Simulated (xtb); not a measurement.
**CH$_{2}$FNOSi: molecular dynamics**

- system: CH$_{2}$FNOSi, SMILES O[Si]1(F)C=N1
- method: GFN2-xTB (xtb 6.7.1)

The geometry was optimised with GFN2-xTB.

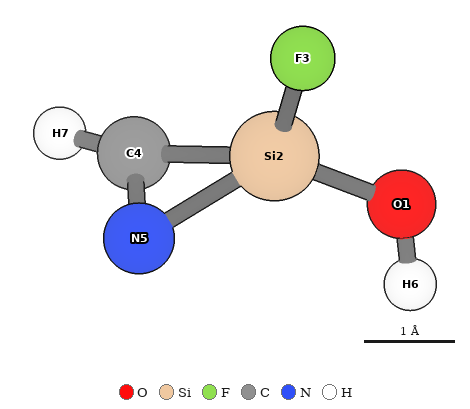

**Figure 1.** The structure as given in the input (ball-and-stick view, seen at a tilt; atoms are numbered from 1 in the order of the input).

## Input (input.xyz)
```
7
start
O     -0.79242    -0.37034     1.54637
Si     0.30627    -0.23871     0.37982
F      1.54386    -1.13307     0.83382
C      0.03024     0.13303    -1.37141
N      0.50005     1.15345    -0.70190
H     -1.38868     0.34956     1.73688
H     -0.19931     0.10608    -2.42358
```

## File .CHRG
```
0
```

## File .UHF
```
0
```

## File detailed.inp
```
$md
   temp=500
   time=0.2
   step=0.25
   dump=20
   hmass=1
   shake=0
   nvt=false
$end
```

Hardware: 1 thread of AMD EPYC (Zen 3), 189 GiB of memory available, shared host.

Run as:
```bash
xtb input.xyz --input detailed.inp --gfn 2 --md > out.txt
```

## What the program printed
```
* xtb version 6.7.1
   ID    Z sym.   atoms
    1    8 O      1
    2   14 Si     2
    3    9 F      3
    4    6 C      4
    5    7 N      5
    6    1 H      6, 7

           -------------------------------------------------
          |                Calculation Setup                |
           -------------------------------------------------

          program call               : xtb input.xyz --input detailed.inp --gfn 2 --md
          coordinate file            : input.xyz
          omp threads                :                     1

           -------------------------------------------------
          |                 G F N 2 - x T B                 |
           -------------------------------------------------

      * Hamiltonian:
        H0-scaling (s, p, d)           1.850000    2.230000    2.230000
        zeta-weighting                 0.500000
      * Dispersion:
        s8                             2.700000
        a1                             0.520000
        a2                             5.000000
        s9                             5.000000
      * Repulsion:
        kExp                           1.500000    1.000000
        rExp                           1.000000
      * Coulomb:
        alpha                          2.000000
        third order                    shell-resolved
        anisotropic                    true
        a3                             3.000000
        a5                             4.000000
        cn-shift                       1.200000
        cn-exp                         4.000000
        max-rad                        5.000000

          ...................................................
          :                      SETUP                      :
          :.................................................:
          :  # basis functions                  28          :
          :  # atomic orbitals                  27          :
          :  # shells                           13          :
          :  # electrons                        28          :
          :  max. iterations                   250          :
          :  Hamiltonian                  GFN2-xTB          :
          :  restarted?                      false          :
          :  GBSA solvation                  false          :
          :  PC potential                    false          :
          :  electronic temp.          300.0000000     K    :
          :  accuracy                    1.0000000          :
          :  -> integral cutoff          0.2500000E+02      :
          :  -> integral neglect         0.1000000E-07      :
          :  -> SCF convergence          0.1000000E-05 Eh   :
          :  -> wf. convergence          0.1000000E-03 e    :
          :  Broyden damping             0.4000000          :
          :  net charge                          0          :
          :  unpaired electrons                  0          :
          ...................................................

 iter      E             dE          RMSdq      gap      omega  full diag
   1    -16.6807849 -0.166808E+02  0.691E+00    2.05       0.0  T
   2    -16.7044947 -0.237098E-01  0.498E+00    2.45       1.0  T
   3    -16.7084833 -0.398857E-02  0.263E+00    1.93       1.0  T
   4    -16.7288450 -0.203618E-01  0.923E-01    2.15       1.0  T
   5    -16.7311042 -0.225916E-02  0.343E-01    2.07       1.0  T
   6    -16.7310981  0.613645E-05  0.154E-01    2.03       1.0  T
   7    -16.7312149 -0.116784E-03  0.800E-02    2.05       1.0  T
   8    -16.7312173 -0.247973E-05  0.375E-02    2.05       1.0  T
   9    -16.7312203 -0.294137E-05  0.147E-02    2.05       2.6  T
  10    -16.7312211 -0.864277E-06  0.535E-03    2.05       7.1  T
  11    -16.7312213 -0.130586E-06  0.148E-03    2.05      25.6  T
  12    -16.7312213 -0.910666E-08  0.475E-04    2.05      79.6  T
  13    -16.7312213 -0.886171E-09  0.796E-05    2.05     475.0  T

   *** convergence criteria satisfied after 13 iterations ***

         #    Occupation            Energy/Eh            Energy/eV
      -------------------------------------------------------------
         1        2.0000           -0.8747052             -23.8019
       ...           ...                  ...                  ...
         8        2.0000           -0.5298744             -14.4186
         9        2.0000           -0.5216340             -14.1944
        10        2.0000           -0.5098154             -13.8728
        11        2.0000           -0.4915044             -13.3745
        12        2.0000           -0.4713565             -12.8263
        13        2.0000           -0.4529143             -12.3244
        14        2.0000           -0.3514436              -9.5633 (HOMO)
        15                         -0.2760203              -7.5109 (LUMO)
        16                         -0.1779608              -4.8426
        17                         -0.1644833              -4.4758
        18                         -0.0873215              -2.3761
        19                         -0.0444652              -1.2100
       ...                                ...                  ...
        27                          1.0032079              27.2987
      -------------------------------------------------------------
                  HL-Gap            0.0754233 Eh            2.0524 eV
             Fermi-level           -0.3137320 Eh           -8.5371 eV

 SCC (total)                   0 d,  0 h,  0 min,  0.016 sec
 SCC setup                      ...        0 min,  0.000 sec (  1.363%)
 Dispersion                     ...        0 min,  0.000 sec (  0.517%)
 classical contributions        ...        0 min,  0.000 sec (  0.189%)
 integral evaluation            ...        0 min,  0.002 sec ( 11.351%)
 iterations                     ...        0 min,  0.009 sec ( 58.174%)
 molecular gradient             ...        0 min,  0.003 sec ( 19.398%)
 printout                       ...        0 min,  0.001 sec (  8.743%)

         :::::::::::::::::::::::::::::::::::::::::::::::::::::
         ::                     SUMMARY                     ::
         :::::::::::::::::::::::::::::::::::::::::::::::::::::
         :: total energy             -16.601052035313 Eh    ::
         :: gradient norm              0.000049172372 Eh/a0 ::
         :: HOMO-LUMO gap              2.052372801493 eV    ::
         ::.................................................::
         :: SCC energy               -16.731220018351 Eh    ::
         :: -> isotropic ES            0.054938831633 Eh    ::
         :: -> anisotropic ES          0.001089247257 Eh    ::
         :: -> anisotropic XC          0.008007563919 Eh    ::
         :: -> dispersion             -0.003748089092 Eh    ::
         :: repulsion energy           0.130167983038 Eh    ::
         :: add. restraining           0.000000000000 Eh    ::
         :: total charge              -0.000000000000 e     ::
         :::::::::::::::::::::::::::::::::::::::::::::::::::::

           -------------------------------------------------
          |                Property Printout                |
           -------------------------------------------------

    * Orbital Energies and Occupations

         #    Occupation            Energy/Eh            Energy/eV
      -------------------------------------------------------------
         1        2.0000           -0.8747052             -23.8019
         2        2.0000           -0.7526452             -20.4805
         3        2.0000           -0.6849033             -18.6372
         4        2.0000           -0.6212221             -16.9043
         5        2.0000           -0.5742224             -15.6254
         6        2.0000           -0.5488711             -14.9355
         7        2.0000           -0.5362668             -14.5926
         8        2.0000           -0.5298744             -14.4186
         9        2.0000           -0.5216340             -14.1944
        10        2.0000           -0.5098154             -13.8728
        11        2.0000           -0.4915044             -13.3745
        12        2.0000           -0.4713565             -12.8263
        13        2.0000           -0.4529143             -12.3244
        14        2.0000           -0.3514436              -9.5633 (HOMO)
        15                         -0.2760203              -7.5109 (LUMO)
        16                         -0.1779608              -4.8426
        17                         -0.1644833              -4.4758
        18                         -0.0873215              -2.3761
        19                         -0.0444652              -1.2100
        20                          0.0121871               0.3316
        21                          0.1231971               3.3524
        22                          0.1784117               4.8548
        23                          0.2106117               5.7310
        24                          0.4164096              11.3311
        25                          0.6107399              16.6191
       ...                                ...                  ...
        27                          1.0032079              27.2987
      -------------------------------------------------------------
                  HL-Gap            0.0754233 Eh            2.0524 eV
             Fermi-level           -0.3137320 Eh           -8.5371 eV

     #   Z          covCN         q      C6AA      α(0)
     1   8 O        1.576    -0.420    21.300     6.228
     2  14 Si       3.182     0.590   140.053    25.014
     3   9 F        0.705    -0.229    11.553     4.014
     4   6 C        2.720    -0.020    28.483     8.737
     5   7 N        1.728    -0.303    28.624     7.915
     6   1 H        0.811     0.322     0.656     1.272
     7   1 H        0.926     0.061     2.187     2.313

 Mol. C6AA /au·bohr⁶  :       1038.918817
 Mol. C8AA /au·bohr⁸  :      37299.781198
 Mol. α(0) /au        :         55.492088

Wiberg/Mayer (AO) data.
largest (>0.10) Wiberg bond orders for each atom

 ---------------------------------------------------------------------------
     #   Z sym  total        # sym  WBO       # sym  WBO       # sym  WBO
 ---------------------------------------------------------------------------
     1   8 O    2.238 --     2 Si   1.196     6 H    0.881
     2  14 Si   4.260 --     1 O    1.196     3 F    1.084     5 N    1.009
                             4 C    0.930
     3   9 F    1.233 --     2 Si   1.084
     4   6 C    3.855 --     5 N    1.879     7 H    0.949     2 Si   0.930
     5   7 N    3.009 --     4 C    1.879     2 Si   1.009
     6   1 H    0.896 --     1 O    0.881
     7   1 H    0.996 --     4 C    0.949
 ---------------------------------------------------------------------------

Topologies differ in total number of bonds
Writing topology from bond orders to xtbtopo.mol

molecular dipole:
                 x           y           z       tot (Debye)
 q only:       -0.855       0.078       0.067
   full:       -1.053      -0.054       0.048       2.684
molecular quadrupole (traceless):
                xx          xy          yy          xz          yz          zz
 q only:        0.365      -0.526      -2.181      -1.886       4.464       1.816
  q+dip:       -0.372      -1.112      -4.004      -1.701       5.269       4.375
   full:        0.977      -1.626      -4.296      -2.261       5.915       3.320

           -------------------------------------------------
          | TOTAL ENERGY              -16.601052035313 Eh   |
          | GRADIENT NORM               0.000049172372 Eh/α |
          | HOMO-LUMO GAP               2.052372801493 eV   |
           -------------------------------------------------
           -------------------------------------------------
          |               Molecular Dynamics                |
           -------------------------------------------------
 trajectories on xtb.trj or xtb.trj.<n>

 MD time /ps        :    0.20
 dt /fs             :    0.25
 SCC accuracy       :    2.00
 temperature /K     :  500.00
 max steps          :   800
 block length (av.) :  5000
 dumpstep(trj) /fs  :   20.00    80
 dumpstep(coords)/fs: 1000.00  4000
 H atoms mass (amu) :     1
 # deg. of freedom  :    21
 SHAKE off
         time (ps)    <Epot>      Ekin   <T>   T     Etot       error
      0    0.00      0.00000   0.0618    0.    0.   -16.53930    0.0000
    200    0.05    -16.49549   0.0233  701.  700.   -16.55479    0.0003
    400    0.10    -16.53686   0.0182  709.  548.   -16.55453    0.0000
    600    0.15    -16.55021   0.0228  697.  684.   -16.55371   -0.0008
 average properties
 Epot               :  -16.556634081461013
 Epot (accurate SCC):  -16.577137002654162
 Ekin               :   2.2718408018137942E-002
 Etot               :  -16.533915673442873
 T                  :   683.22977307436304
 normal exit of md()

------------------------------------------------------------------------
------------------------------------------------------------------------
 total:
 *  cpu-time:     0 d,  0 h,  0 min,  6.812 sec
 * ratio c/w:     0.931 speedup
 SCF:
 *  cpu-time:     0 d,  0 h,  0 min,  0.013 sec
 * ratio c/w:     0.796 speedup
 MD:
 *  cpu-time:     0 d,  0 h,  0 min,  6.776 sec
 * ratio c/w:     0.932 speedup
```

## Trajectory as extended XYZ (Å, eV, eV/Å), 10 frames, from step=0 to step=9
```
7
Properties=species:S:1:pos:R:3 step=0 time_fs=0.0 energy=-451.73764
O    -0.7924   -0.3703    1.5464
Si    0.3063   -0.2387    0.3798
F     1.5439   -1.1331    0.8338
C     0.0302    0.1330   -1.3714
N     0.5000    1.1535   -0.7019
H    -1.3887    0.3496    1.7369
H    -0.1993    0.1061   -2.4236
7
Properties=species:S:1:pos:R:3 step=1 time_fs=20.0 energy=-451.16495
O    -0.7885   -0.2398    1.5016
Si    0.2878   -0.3815    0.2993
F     1.5989   -1.1023    0.9048
C    -0.0147    0.1825   -1.3359
N     0.4512    1.1890   -0.6314
H    -1.0535    0.4980    2.0025
H    -0.0236    0.2241   -2.5614
7
Properties=species:S:1:pos:R:3 step=2 time_fs=40.0 energy=-451.09557
O    -0.8284   -0.1491    1.4348
Si    0.2735   -0.4498    0.3090
F     1.6305   -1.0673    0.9232
C     0.0404    0.2446   -1.4223
N     0.4383    1.1409   -0.5565
H    -0.4770    0.1817    2.2590
H    -0.6413    0.2677   -2.3820
7
Properties=species:S:1:pos:R:3 step=3 time_fs=60.0 energy=-451.09081
O    -0.8183   -0.2024    1.4438
Si    0.2627   -0.4423    0.3099
F     1.6138   -1.0235    0.8994
C    -0.0932    0.2463   -1.3547
N     0.5610    1.1455   -0.6042
H    -0.7474    0.1210    2.3470
H    -0.0256    0.0552   -2.3318
7
Properties=species:S:1:pos:R:3 step=4 time_fs=80.0 energy=-451.22861
O    -0.8662   -0.3679    1.5618
Si    0.2369   -0.3321    0.3293
F     1.6171   -1.0244    0.8680
C    -0.0114    0.1679   -1.3925
N     0.6545    1.1239   -0.6856
H    -1.0104    0.5263    1.9767
H    -0.6247    0.4634   -2.2045
7
Properties=species:S:1:pos:R:3 step=5 time_fs=100.0 energy=-450.96721
O    -0.8137   -0.4268    1.5266
Si    0.2647   -0.2285    0.4185
F     1.5365   -1.0443    0.7991
C    -0.0657    0.1730   -1.3642
N     0.6921    1.0760   -0.7298
H    -1.4938    0.1127    2.0105
H    -0.1066   -0.1013   -2.5922
7
Properties=species:S:1:pos:R:3 step=6 time_fs=120.0 energy=-451.43590
O    -0.7965   -0.4415    1.5905
Si    0.2835   -0.1012    0.4375
F     1.5044   -1.1474    0.7792
C     0.0394    0.0621   -1.3667
N     0.6181    1.1102   -0.7824
H    -1.7579   -0.5473    1.4929
H    -0.2579    0.0277   -2.4852
7
Properties=species:S:1:pos:R:3 step=7 time_fs=140.0 energy=-451.18248
O    -0.7865   -0.4294    1.5716
Si    0.3599   -0.0738    0.4628
F     1.4207   -1.1954    0.7651
C     0.1300    0.0185   -1.3517
N     0.4751    1.1541   -0.8087
H    -1.6614   -0.6917    1.3347
H    -0.1591    0.0326   -2.2785
7
Properties=species:S:1:pos:R:3 step=8 time_fs=160.0 energy=-450.95347
O    -0.7777   -0.3393    1.4610
Si    0.3661   -0.1024    0.4582
F     1.4739   -1.2583    0.7927
C     0.0929    0.0605   -1.3393
N     0.3703    1.1694   -0.7457
H    -1.5782   -0.6026    1.8219
H     0.3465   -0.2194   -2.4236
7
Properties=species:S:1:pos:R:3 step=9 time_fs=180.0 energy=-450.87358
O    -0.8291   -0.2173    1.5716
Si    0.3461   -0.2260    0.3867
F     1.5310   -1.2094    0.8345
C     0.1872    0.1180   -1.4097
N     0.3706    1.1576   -0.6859
H    -1.5253   -0.8225    1.2574
H    -0.5451    0.0655   -2.4048
```

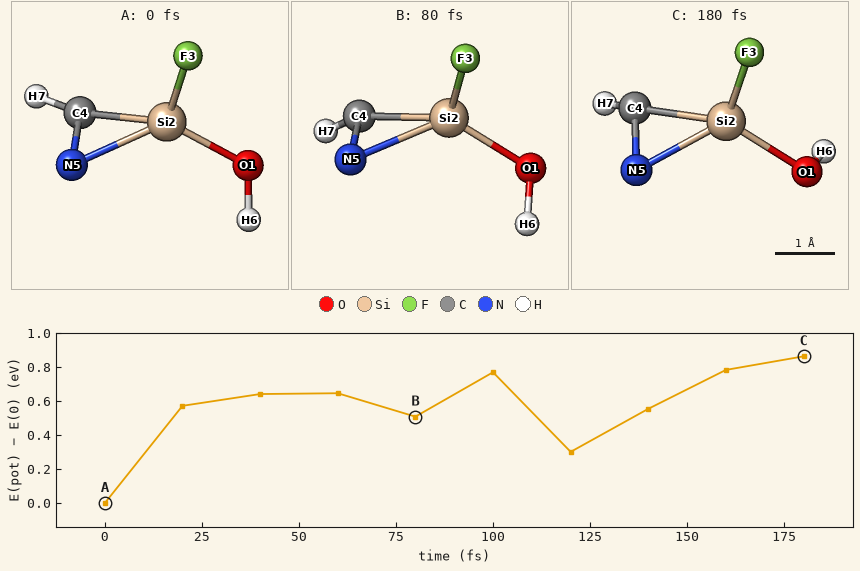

**Figure 2.** Frames of the molecular dynamics (ball-and-stick, seen at a tilt) above the curves, on which the letters mark them. The trajectory kept here has 10 frames over 180 fs. The potential energy ends 0.864 eV above its first value. After an unweighted best fit of the last frame on the first, the root-mean-square displacement is 0.40 Å, and H6 has moved furthest (0.69 Å).

## Results in brief

| quantity | value |
| --- | --- |
| outcome | finished |
| trajectory | 10 frames kept, 180 fs |
| electrons treated | 28 |
| potential energy (first step) | −16.601052 hartree |
| dispersion energy (first step) | −0.003748 hartree |
| basis functions (first step) | 28 |
| wall time | 7.5 s |
| peak memory | 0.071 GiB |

Settings chosen away from the usual ones: method = gfn2-xtb; task = md; geo = {"prev": "A"}; x = {"md_temperature": 500, "md_time": 0.2, "time_step": 0.25, "md_dump": 20, "hydrogen_mass": 1, "shake": 0, "nvt": "false"}. So short a trajectory is not equilibrated.
